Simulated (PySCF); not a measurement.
# C₅H₁₆Si₂: excited-state calculation

System: C₅H₁₆Si₂ (SiHMe2(SiMe3)), SMILES [H][Si](C)(C)[Si](C)(C)C.
Method: TDDFT B3LYP/def2-SVPD, vertical, gas phase, core orbitals frozen in the response (PySCF 2.14.0).

The geometry comes from this level: PBE0-D3(BJ)/def2-SVP. It belongs to a series of runs on one base structure; here: one ligand: Cl to SiMe3.

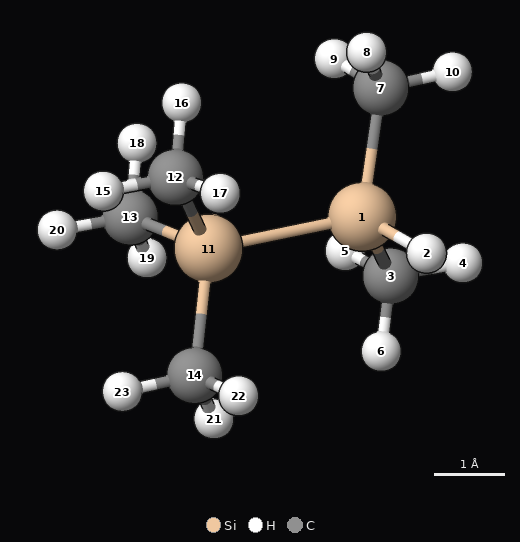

Figure 1. The structure (ball-and-stick view, seen at a tilt; atoms are numbered from 1 in the order of the input).

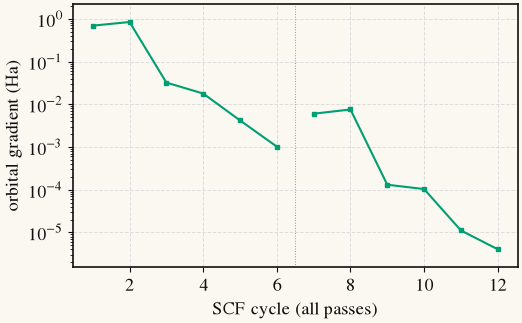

Figure 2. Convergence of the self-consistent field: orbital gradient against the SCF cycle. The dotted line marks the change from a coarse to the final integration grid. The first 6 cycles use a coarse grid, the final grid takes over at cycle 7, and the field converges after 12 cycles in all.

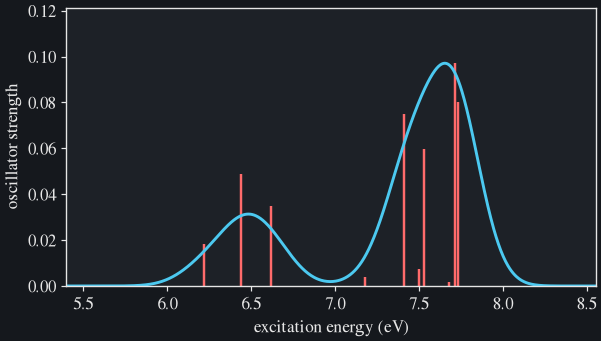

Figure 3. Computed excitations as sticks (degenerate states added up, dark ones marked on the axis), with a Gaussian envelope of 0.35 eV full width at half maximum, scaled to the tallest. Of the 10 states the lowest lies at 6.22 eV (f = 0.018); the strongest line is at 7.71 eV, or 161 nm (f = 0.097).

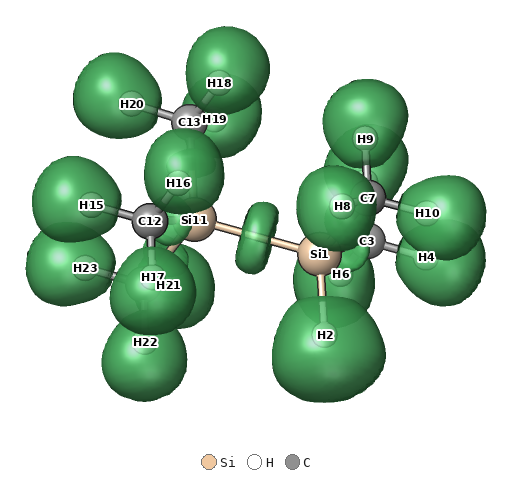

Figure 4. Isosurface of the ELF at 0.9 (green), seen from the side. Core shells and regions of very low density are left out. Values along some short contacts: Si–Si (2.35 Å): the ELF peaks at about 1 between the atoms (localised, shared-pair bonding).

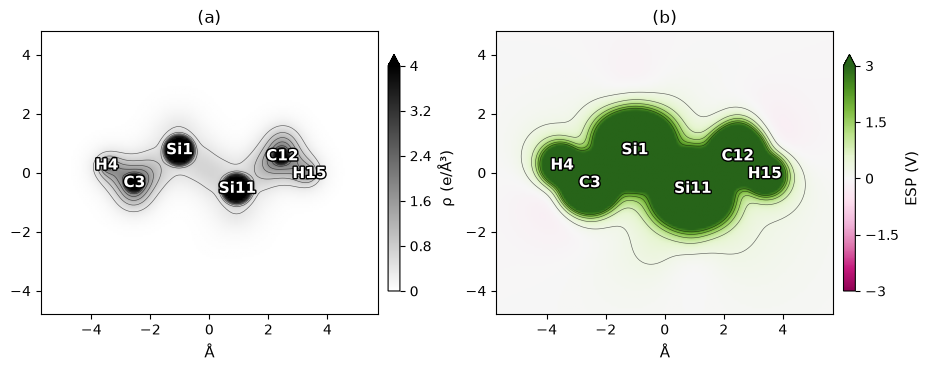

Figure 5. (a) total electron density; (b) electrostatic potential on the plane of atoms Si1, C3 and H4. C–Si (1.89 Å): ρ is about 0.93 e/Å³ halfway. The potential has no marked negative region in this plane.

These pictures come from the run below.

The input:
```
{"job": {"kind": "uv", "xc": "B3LYP", "basis": "def2-SVPD", "ip": false, "nstates": 10}, "charge": 0, "multiplicity": 1}
Si     0.632811     1.094930     0.717421
H      0.638907     1.139392     2.220912
C      2.424279     1.056805     0.112987
H      2.981266     1.945407     0.450005
H      2.460667     1.029582    -0.987621
H      2.948872     0.165270     0.490927
C     -0.231072     2.648837     0.074081
H     -1.268082     2.705844     0.439680
H     -0.261054     2.645600    -1.026905
H      0.293633     3.561780     0.396935
Si    -0.503115    -0.833511    -0.001764
C     -2.341376    -0.691881     0.410359
C     -0.297096    -0.991865    -1.874880
C      0.218443    -2.364064     0.836738
H     -2.891089    -1.586746     0.075448
H     -2.790422     0.184491    -0.083359
H     -2.497757    -0.584645     1.495235
H     -0.701991    -0.109864    -2.395690
H      0.764640    -1.089538    -2.151492
H     -0.827874    -1.879842    -2.255863
H      1.292988    -2.470220     0.619131
H      0.100399    -2.308410     1.929936
H     -0.288729    -3.277704     0.486017
```

The first line tells a small driver script what to run in PySCF; the rest is the geometry in Å.

Command:
```bash
OMP_NUM_THREADS=2 python <driver script> task.json out
```

What the program printed:
```
coarse grid: 18600 points
cycle   1  E = -778.6955559644  dE = -3.349e-02  |g| = 6.927e-01  |ddm| = 6.638e+00
cycle   2  E = -778.6276831489  dE =  6.787e-02  |g| = 8.422e-01  |ddm| = 1.781e+00
cycle   3  E = -778.8235728453  dE = -1.959e-01  |g| = 3.219e-02  |ddm| = 1.036e+00
cycle   4  E = -778.8238514563  dE = -2.786e-04  |g| = 1.785e-02  |ddm| = 1.214e-01
cycle   5  E = -778.8239581601  dE = -1.067e-04  |g| = 4.196e-03  |ddm| = 4.288e-02
cycle   6  E = -778.8239628081  dE = -4.648e-06  |g| = 1.021e-03  |ddm| = 7.271e-03
final grid: 165848 points
cycle   7  E = -778.9357291257  dE = -4.697e-05  |g| = 6.020e-03  |ddm| = 1.317e-01
cycle   8  E = -778.9357236825  dE =  5.443e-06  |g| = 7.561e-03  |ddm| = 1.937e-02
cycle   9  E = -778.9357389212  dE = -1.524e-05  |g| = 1.311e-04  |ddm| = 9.582e-03
cycle  10  E = -778.9357389240  dE = -2.812e-09  |g| = 1.038e-04  |ddm| = 6.023e-04
cycle  11  E = -778.9357389278  dE = -3.838e-09  |g| = 1.115e-05  |ddm| = 2.496e-04
cycle  12  E = -778.9357389278  dE = -3.661e-11  |g| = 4.046e-06  |ddm| = 3.744e-05
converged SCF energy = -778.9357389278

Static polarisability (au): isotropic 120.075, principal 110.989 119.778 129.459

Singlet excitations
state   eV       nm        f      main configurations
  1   6.2193    199.4   0.01827   H->L 0.99
  2   6.4393    192.5   0.04888   H->L+1 0.98
  3   6.6172    187.4   0.03467   H->L+2 0.98
  4   7.1816    172.6   0.00392   H->L+3 0.97
  5   7.4124    167.3   0.07490   H->L+4 0.94
  6   7.4985    165.3   0.00729   H-1->L 0.89
  7   7.5318    164.6   0.05966   H-2->L 0.91
  8   7.6814    161.4   0.00187   H->L+5 0.88
  9   7.7126    160.8   0.09709   H-1->L+1 0.75
 10   7.7324    160.3   0.08010   H-2->L+1 0.61, H-1->L+1 0.12

Triplet excitations (Tamm-Dancoff, eV): 5.8652 5.9141 6.3283 7.0956
```

Results in brief:

| quantity | value |
| --- | --- |
| outcome | converged |
| total energy | −778.935739 hartree |
| HOMO | −6.86 eV |
| LUMO | 0.15 eV |
| dipole moment | 0.55 D |
| mean polarisability | 120.08 a.u. |
| lowest singlet excitation | 6.22 eV |
| hardware | 2 CPU threads, shared host |
| wall time | 63 s (CPU time 2.4 min) |
| peak memory | 1.7 GiB |

Hardware used: 2 threads of Intel Xeon Platinum 8259CL. The machine was shared with other jobs.
